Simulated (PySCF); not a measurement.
# C3H3BN2 (SMILES CB(C#N)C#N) at 6 levels

Aim: a comparison of 6 runs (HF/STO-3G, HF/3-21G, TPSS/3-21G, B3LYP/6-31G*, MP2/def2-SVP, CCSD(T)/6-31G*) of C3H3BN2. The job is set up through a Python script.

The results are computed with PySCF 2.14.0.

**1. The molecule**

The species is C3H3BN2 (9 atoms), meant as a singlet with charge 0. As SMILES, `CB(C#N)C#N`. The coordinates come from a PBE0-D4/def2-TZVP relaxation.

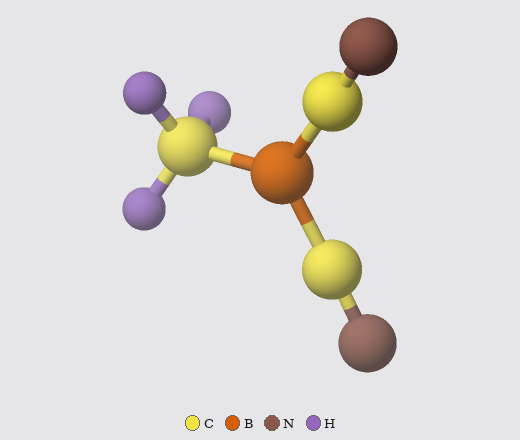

The structure, seen from a chosen angle (carbon yellow, boron orange, nitrogen brown, hydrogen purple).

**2. Energy and forces at HF/STO-3G (run 1)**

job.py

```python
import pyscf.grad
from pyscf import gto, scf

mol = gto.M(
    atom=[
    ('C', (-0.394000, -0.580900, 0.985200)),
    ('B', (0.161500, 0.158400, -0.251000)),
    ('C', (0.828000, -0.599000, -1.404100)),
    ('N', (1.327400, -1.198500, -2.252300)),
    ('C', (0.022200, 1.676300, -0.406500)),
    ('N', (-0.094800, 2.819700, -0.490600)),
    ('H', (-1.433900, -0.843700, 0.730200)),
    ('H', (0.116700, -1.521300, 1.194100)),
    ('H', (-0.444700, 0.042800, 1.878000)),
],
    basis='sto-3g',
    max_memory=1860,
    charge=0,
    verbose=4,
)

calc0 = scf.RHF(mol)
calc0.conv_tol = 1e-10
calc0.kernel()
if not calc0.converged:
    calc0 = calc0.newton().run(calc0.mo_coeff, calc0.mo_occ)

etot = calc0.e_tot
print('E = %.10f Eh' % etot)
grad = calc0.Gradients().kernel()
calc0.analyze()
```

Started as:

```console
OMP_NUM_THREADS=1 python job.py
```

The program printed:

```text
PySCF version 2.14.0

[... 82 lines left out ...]
Two-electron Energy =                  243.795990632634442
[... 8 lines left out ...]
MO #5   energy= -11.0552751755419  occ= 2
[... 6 lines left out ...]
MO #12  energy= -0.560344119440923 occ= 2
[... 6 lines left out ...]
MO #19  energy= -0.43182645086427  occ= 2
[... 6 lines left out ...]
MO #26  energy= 0.590707626407987  occ= 0
[... 6 lines left out ...]
MO #33  energy= 1.3057843240521    occ= 0
[... 45 lines left out ...]
Dipole moment(X, Y, Z, Debye): -1.07610, -1.38666,  2.28976
```

Wall time 2.7 s (1 thread of Intel Xeon at 2.70GHz, shared host); peak memory 0.12 GiB.

**3. Energy and gradient at HF/3-21G (run 2)**

input.py

```python
import pyscf.grad
from pyscf import gto, scf

system = gto.Mole()
system.atom = [
    ('C', (-0.394000, -0.580900, 0.985200)),
    ('B', (0.161500, 0.158400, -0.251000)),
    ('C', (0.828000, -0.599000, -1.404100)),
    ('N', (1.327400, -1.198500, -2.252300)),
    ('C', (0.022200, 1.676300, -0.406500)),
    ('N', (-0.094800, 2.819700, -0.490600)),
    ('H', (-1.433900, -0.843700, 0.730200)),
    ('H', (0.116700, -1.521300, 1.194100)),
    ('H', (-0.444700, 0.042800, 1.878000)),
]
system.basis = '3-21g'
system.spin = 0
system.max_memory = 1860
system.verbose = 3
system.build()

hf = scf.RHF(system)
hf.conv_tol = 1e-10
hf.kernel()
if not hf.converged:
    hf = hf.newton().run(hf.mo_coeff, hf.mo_occ)

etot = hf.e_tot
print('E(%s) = %.9f' % ('HF', etot))
grad = hf.Gradients().kernel()
hf.analyze()
```

Started as:

```console
OMP_NUM_THREADS=1 python input.py
```

The program printed:

```text
converged SCF energy = -247.563165967975
[... 14 lines left out ...]
MO #5   energy= -11.1856978291981  occ= 2
[... 10 lines left out ...]
MO #16  energy= -0.557344213214385 occ= 2
[... 10 lines left out ...]
MO #27  energy= 0.307047557290494  occ= 0
[... 10 lines left out ...]
MO #38  energy= 0.995100844610199  occ= 0
[... 10 lines left out ...]
MO #49  energy= 1.36565199897736   occ= 0
[... 10 lines left out ...]
MO #60  energy= 3.07086810731059   occ= 0
[... 10 lines left out ...]
Dipole moment(X, Y, Z, Debye): -1.28660, -1.66690,  2.75810
```

It took 2.7 s on 1 thread of Intel Xeon at 2.70GHz, shared host; peak memory 0.13 GiB.

Runs 3 to 4 aren't shown in full; the table further down has their settings and results.

**4. Energy and forces at MP2/def2-SVP (run 5)**

start.xyz

```xyz
9

C     -0.394000    -0.580900     0.985200
B      0.161500     0.158400    -0.251000
C      0.828000    -0.599000    -1.404100
N      1.327400    -1.198500    -2.252300
C      0.022200     1.676300    -0.406500
N     -0.094800     2.819700    -0.490600
H     -1.433900    -0.843700     0.730200
H      0.116700    -1.521300     1.194100
H     -0.444700     0.042800     1.878000
```

calc.py

```python
import pyscf.grad
from pyscf import gto, mp

mol = gto.Mole()
mol.atom = 'start.xyz'
mol.basis = 'def2-svp'
mol.verbose = 4
mol.max_memory = 1860
mol.spin = 0
mol.build()

mf = mol.RHF()
mf.conv_tol = 1e-10
mf.kernel()
if not mf.converged:
    mf = mf.newton().run(mf.mo_coeff, mf.mo_occ)

pt = mp.MP2(mf, frozen=6).run()
e_tot = pt.e_tot
print('E = %.10f Eh' % e_tot)
grad = pt.Gradients().kernel()
dip = mf.dip_moment()
pop, q = mf.mulliken_pop()
```

Started as:

```console
OMP_NUM_THREADS=1 python calc.py
```

The program printed:

```text
PySCF version 2.14.0

[... 67 lines left out ...]
converged SCF energy = -248.748598397798
[... 17 lines left out ...]
Dipole moment(X, Y, Z, Debye): -1.33808, -1.77003,  2.95282
[... 109 lines left out ...]
charge of    8H =      0.08002
```

Wall time 27 s (1 thread of Intel Xeon at 2.70GHz, shared host); peak memory 0.59 GiB.

**5. A single-point energy at CCSD(T)/6-31G(d) (spherical functions) (run 6)**

run.py

```python
from pyscf import gto, scf, cc

mol = gto.Mole()
mol.atom = '''
C       -0.394000      -0.580900       0.985200
B        0.161500       0.158400      -0.251000
C        0.828000      -0.599000      -1.404100
N        1.327400      -1.198500      -2.252300
C        0.022200       1.676300      -0.406500
N       -0.094800       2.819700      -0.490600
H       -1.433900      -0.843700       0.730200
H        0.116700      -1.521300       1.194100
H       -0.444700       0.042800       1.878000
'''
mol.basis = '6-31g*'
mol.max_memory = 1860
mol.verbose = 4
mol.build()

calc0 = scf.RHF(mol)
calc0.conv_tol = 1e-10
calc0.kernel()
if not calc0.converged:
    calc0 = calc0.newton().run(calc0.mo_coeff, calc0.mo_occ)

mycc = cc.CCSD(calc0, frozen=6)
mycc.kernel()
e_t = mycc.ccsd_t()
e_final = mycc.e_tot + e_t
print('E = %.10f Eh' % e_final)
calc0.analyze()
```

Started as:

```console
OMP_NUM_THREADS=1 python run.py
```

The program printed:

```text
PySCF version 2.14.0

[... 111 lines left out ...]
MO #5   energy= -11.2445341379499  occ= 2
[... 16 lines left out ...]
MO #22  energy= 0.14048802233303   occ= 0
[... 16 lines left out ...]
MO #39  energy= 0.795716670086721  occ= 0
[... 16 lines left out ...]
MO #56  energy= 1.31733787400629   occ= 0
[... 16 lines left out ...]
MO #73  energy= 2.19853982371994   occ= 0
[... 16 lines left out ...]
MO #90  energy= 3.61477015359686   occ= 0
[... 102 lines left out ...]
Dipole moment(X, Y, Z, Debye): -1.31947, -1.75126,  2.92536
```

Run time: 43 s. Hardware: 1 thread of Intel Xeon at 2.70GHz, shared host; peak memory 0.52 GiB.

**6. All runs side by side**

```csv
run,level,integration grid,frozen core orbitals,energy (Eh),dipole moment (D) of the reference,HOMO energy (eV),LUMO energy (eV),wall time
1,HF/STO-3G,–,–,-245.807069,2.89,-11.65,3.24,2.7 s
2,HF/3-21G,–,–,-247.563166,3.47,-13.31,0.26,2.7 s
3,TPSS/3-21G,5,–,-249.132020,3.29,-8.55,-4.11,39 s
4,B3LYP/6-31G* (spherical functions),5,–,-250.460472,3.49,-9.67,-3.67,49 s
5,MP2/def2-SVP,–,6,-249.515461,3.69,-13.52,-0.03,27 s
6,CCSD(T)/6-31G* (spherical functions),–,6,-249.751567,3.66,-13.35,0.12,43 s
```

**7. Summary of results**

| quantity | value |
| --- | --- |
| run 6: total energy | -249.75157 Eh |
| run 6: dipole moment (Hartree–Fock density) | 3.66 D |
| run 6: HOMO energy (Hartree–Fock orbitals) | -13.35 eV |
| run 6: LUMO energy (Hartree–Fock orbitals) | 0.12 eV |
| run 6: HOMO–LUMO gap (Hartree–Fock orbitals) | 13.47 eV |
| run 6: correlation energy (6 core orbitals frozen) | -808.0 mEh |
| run 6: (T) correction | -31.97 mEh |
| run 6: T1 diagnostic | 0.014 |

In words: Over runs 1, 2, 3, 4 the dipole moment (its size) runs from 2.89 D (HF/STO-3G) to 3.49 D (B3LYP/6-31G*). The two ends differ in method and basis. Over runs 1, 2, 3, 4 the HOMO–LUMO gap runs from 4.44 eV (TPSS/3-21G) to 14.90 eV (HF/STO-3G). Totals of different functionals can't be ranked against each other. In run 1 the basis is minimal, so the values are rough. All runs together took 2.7 min, the longest 49 s.
